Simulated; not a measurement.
Po¹²⁺ (Z = 84, 72 electrons) in the configuration [Xe] 4f14 5d3 7p1 (high spin). The calculation used the in-house radial solver at this level: scalar-relativistic Kohn-Sham, BLYP, spin-polarised, spherical densities, finite nucleus.

Wanted: the electron density ρ(r) on a logarithmic scale.

The density falls from 1.5×10⁶ electrons/bohr³ at the inner end (r = 0.00060 bohr) to 0.001 at r = 3.77 bohr, a common measure of the size of an atom or ion. The highest occupied orbital, 7p up (⟨r⟩ = 2.67 bohr, −95.9 eV), is also the most diffuse and sets the fall-off far out: over the last part drawn ln ρ falls by 3.3 per bohr, against 2√(−2ε) = 5.3 for the pure exponential. The steps in the slope mark the shells; the radial density has its minima at 0.020, 0.085, 0.24 and 2.0 bohr.

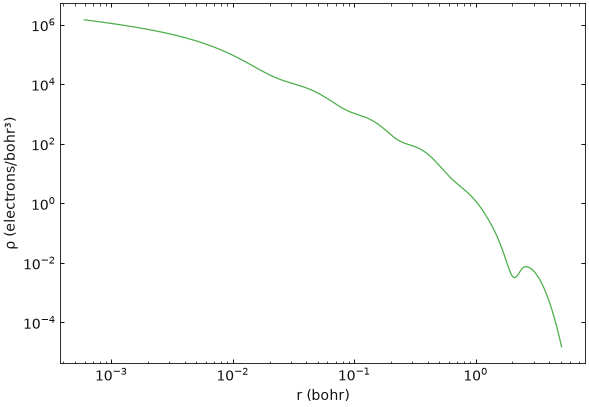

Time and hardware: the run behind this needed 0.36 s of wall time on one thread (processor not recorded).
